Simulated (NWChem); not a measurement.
Single-point calculation of MgNH$_{3}$O

- system: MgNH$_{3}$O
- method: HF/cc-pVDZ, RHF (NWChem 7.3.0)

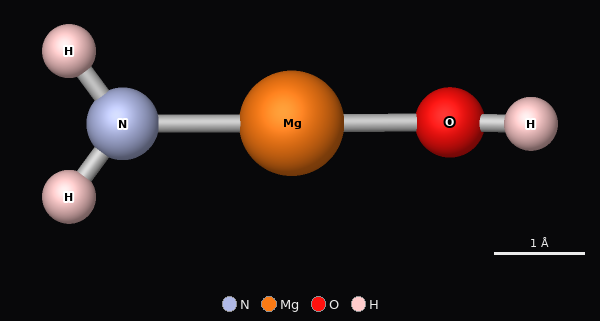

Figure 1. The structure as given in the input (ball-and-stick view, seen on its broad side). Sticks mark near contacts.

### Key numbers

- outcome: converged
- total energy: −330.725494 hartree
- basis functions: 61
- dipole moment: 0.78 D
- hardware: 1 thread of Intel Xeon @ 2.90GHz (Ice Lake), 16 GiB of memory available, shared host
- wall time: 18 s
- peak memory: 0.1 GiB

### Input
```
start mol
title "H3MgNO hf"
memory 2200 mb

geometry units angstroms noautosym nocenter noautoz
  N     -1.078920     0.344480    -0.950170
  Mg     0.292980    -0.131120     0.246630
  O      1.579380    -0.647220     1.347730
  H     -0.960820     0.659680    -1.900970
  H     -2.070020     0.318480    -0.765070
  H      2.237380    -0.544320     2.021830
end

basis spherical bse
  * library cc-pVDZ
end

scf
  thresh 1e-08
  maxiter 80
  noprint "final vectors analysis"
end

task scf energy
```

Launched with:
```bash
nwchem mol.nw > mol.out
```

### What the program printed
```
Northwest Computational Chemistry Package (NWChem) 7.3.0
             --------------------------------------------------------

           Job information
           ---------------

    nwchem branch   = 7.3.0
    use scalapack   = T
    input           = mol.nw
    prefix          = mol.
    data base       = ./mol.db
    status          = startup
    nproc           =        1

           Memory information
           ------------------

    heap     =     72089594 doubles =      550.0 Mbytes
    stack    =     72089599 doubles =      550.0 Mbytes
    global   =    144179200 doubles =     1100.0 Mbytes (distinct from heap & stack)
    total    =    288358393 doubles =     2200.0 Mbytes
    verify   = yes
    hardfail = no

           Directory information
           ---------------------

  0 permanent = .
  0 scratch   = .

                                NWChem Input Module
                                -------------------

                                     H3MgNO hf
                                     ---------

 Scaling coordinates for geometry "geometry" by  1.889725989
 (inverse scale =  0.529177249)

                             Geometry "geometry" -> ""
                             -------------------------

 Output coordinates in angstroms (scale by  1.889725989 to convert to a.u.)

  No.       Tag          Charge          X              Y              Z
 ---- ---------------- ---------- -------------- -------------- --------------
    1 N                    7.0000    -1.07892000     0.34448000    -0.95017000
    2 Mg                  12.0000     0.29298000    -0.13112000     0.24663000
    3 O                    8.0000     1.57938000    -0.64722000     1.34773000
    4 H                    1.0000    -0.96082000     0.65968000    -1.90097000
    5 H                    1.0000    -2.07002000     0.31848000    -0.76507000
    6 H                    1.0000     2.23738000    -0.54432000     2.02183000

      Atomic Mass
      -----------

      N                 14.003070
      Mg                23.985040
      O                 15.994910
      H                  1.007825

 Effective nuclear repulsion energy (a.u.)      82.8022988249

            Nuclear Dipole moment (a.u.)
            ----------------------------
        X                 Y               Z
 ---------------- ---------------- ----------------
    14.7491223683    -7.3812697114    12.1811737224

            XYZ format geometry
            -------------------
     6
 geometry
 N                    -1.07892000     0.34448000    -0.95017000
 Mg                    0.29298000    -0.13112000     0.24663000
 O                     1.57938000    -0.64722000     1.34773000
 H                    -0.96082000     0.65968000    -1.90097000
 H                    -2.07002000     0.31848000    -0.76507000
 H                     2.23738000    -0.54432000     2.02183000

 ==============================================================================
                                internuclear distances
 ------------------------------------------------------------------------------
       center one      |      center two      | atomic units |  angstroms
 ------------------------------------------------------------------------------
    2 Mg               |   1 N                |     3.55582  |     1.88166
    3 O                |   2 Mg               |     3.34519  |     1.77020
    4 H                |   1 N                |     1.90602  |     1.00862
    5 H                |   1 N                |     1.90592  |     1.00857
    6 H                |   3 O                |     1.79072  |     0.94761
 ------------------------------------------------------------------------------
                         number of included internuclear distances:          5
 ==============================================================================

 ==============================================================================
                                 internuclear angles
 ------------------------------------------------------------------------------
        center 1       |       center 2       |       center 3       |  degrees
 ------------------------------------------------------------------------------
    2 Mg               |   1 N                |   4 H                |   126.38
    2 Mg               |   1 N                |   5 H                |   126.39
    4 H                |   1 N                |   5 H                |   107.22
    1 N                |   2 Mg               |   3 O                |   177.63
    2 Mg               |   3 O                |   6 H                |   156.27
 ------------------------------------------------------------------------------
                            number of included internuclear angles:          5
 ==============================================================================

 Summary of "ao basis" -> "" (spherical)
 ------------------------------------------------------------------------------
       Tag                 Description            Shells   Functions and Types
 ---------------- ------------------------------  ------  ---------------------
 *                          cc-pVDZ                   on all atoms

                      Basis "ao basis" -> "ao basis" (spherical)
                      -----
  [basis functions not shown]

 Summary of "ao basis" -> "ao basis" (spherical)
 ------------------------------------------------------------------------------
       Tag                 Description            Shells   Functions and Types
 ---------------- ------------------------------  ------  ---------------------
 N                          cc-pVDZ                  6       14   3s2p1d
 Mg                         cc-pVDZ                  8       18   4s3p1d
 O                          cc-pVDZ                  6       14   3s2p1d
 H                          cc-pVDZ                  3        5   2s1p

                                 NWChem SCF Module
                                 -----------------

                                     H3MgNO hf

  ao basis        = "ao basis"
  functions       =    61
  atoms           =     6
  closed shells   =    15
  open shells     =     0
  charge          =   0.00
  wavefunction    = RHF
  input vectors   = atomic
  output vectors  = ./mol.movecs
  use symmetry    = F
  symmetry adapt  = F

 Summary of "ao basis" -> "ao basis" (spherical)
 ------------------------------------------------------------------------------
       Tag                 Description            Shells   Functions and Types
 ---------------- ------------------------------  ------  ---------------------
 N                          cc-pVDZ                  6       14   3s2p1d
 Mg                         cc-pVDZ                  8       18   4s3p1d
 O                          cc-pVDZ                  6       14   3s2p1d
 H                          cc-pVDZ                  3        5   2s1p

 Forming initial guess at       0.0s

      Superposition of Atomic Density Guess
      -------------------------------------

 Sum of atomic energies:        -330.16982832

      Non-variational initial energy
      ------------------------------

 Total energy =    -330.713190
 1-e energy   =    -621.718172
 2-e energy   =     208.202683
 HOMO         =      -0.336046
 LUMO         =      -0.101317

 Starting SCF solution at       0.6s

 ----------------------------------------------
         Quadratically convergent ROHF

 Convergence threshold     :          1.000E-08
 Maximum no. of iterations :           80
 Final Fock-matrix accuracy:          1.000E-10
 ----------------------------------------------

              iter       energy          gnorm     gmax       time
             ----- ------------------- --------- --------- --------
                 1     -330.6145441300  1.42D+00  4.25D-01      1.3
                 2     -330.7186365618  2.33D-01  5.65D-02      2.9
                 3     -330.7254113724  2.15D-02  6.11D-03      4.9
                 4     -330.7254940908  1.97D-04  6.79D-05      8.4
                 5     -330.7254940972  1.34D-08  3.78D-09     14.8
                 6     -330.7254940972  6.11D-10  2.47D-10     17.5

       Final RHF  results
       ------------------

         Total SCF energy =   -330.725494097176
      One-electron energy =   -625.776295966381
      Two-electron energy =    212.248503044287
 Nuclear repulsion energy =     82.802298824918

        Time for solution =     16.9s

             Final eigenvalues
             -----------------

              1
    1  -48.9972
    2  -20.4753
    3  -15.4826
    4   -3.7434
    5   -2.2649
    6   -2.2643
    7   -2.2627
    8   -1.2260
    9   -1.0473
   10   -0.6094
   11   -0.5803
   12   -0.4791
   13   -0.4327
   14   -0.4293
   15   -0.3451
   16    0.0584
   17    0.0878
   18    0.1020
   19    0.1394
   20    0.2622
   21    0.2712
   22    0.2859
   23    0.3064
   24    0.3255
   25    0.3306

 center of mass
 --------------
 x =   0.54302935 y =  -0.27302209 z =   0.44810251

 moments of inertia (a.u.)
 ------------------
         202.564896050296          80.848303899562        -193.717090352160
          80.848303899562         400.475564402386          71.337694058977
        -193.717090352160          71.337694058977         258.073822225042

  Mulliken analysis of the total density
  --------------------------------------

    Atom       Charge   Shell Charges
 -----------   ------   -------------------------------------------------------
    1 N    7     7.57   2.00  0.71  0.73  2.35  1.76  0.01
    2 Mg  12    11.07   2.00  2.00  0.32  0.02  6.00  0.35  0.13  0.25
    3 O    8     8.69   2.00  0.79  0.94  2.84  2.11  0.00
    4 H    1     0.91   0.72  0.13  0.06
    5 H    1     0.91   0.72  0.13  0.06
    6 H    1     0.85   0.69  0.07  0.08

       Multipole analysis of the density wrt the origin
       ------------------------------------------------

     L   x y z        total         open         nuclear
     -   - - -        -----         ----         -------
     0   0 0 0     -0.000000      0.000000     30.000000

     1   1 0 0     -0.048478      0.000000     14.749122
     1   0 1 0      0.300158      0.000000     -7.381270
     1   0 0 1      0.043260      0.000000     12.181174

     2   2 0 0    -15.768040      0.000000    140.514533
     2   1 1 0      1.946611      0.000000    -49.106584
     2   1 0 1     -1.618132      0.000000    117.865186
     2   0 2 0    -16.975875      0.000000     18.644584
     2   0 1 1      0.859242      0.000000    -43.765878
     2   0 0 2    -14.829759      0.000000    106.658772

 Task  times  cpu:       17.5s     wall:       17.5s
 Total times  cpu:       17.5s     wall:       17.5s
```

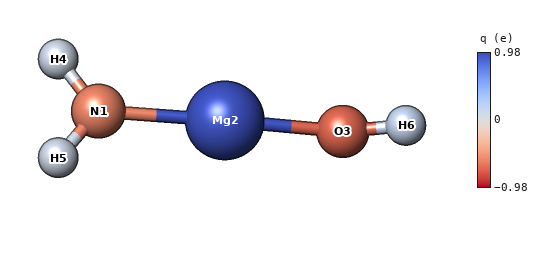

Figure 2. Mulliken charges, as the colour of each atom (ball-and-stick view, seen at a tilt; atoms are numbered from 1 in the order of the input). By element: N −0.57, Mg +0.93, O −0.69 and H +0.09 to +0.15 e.
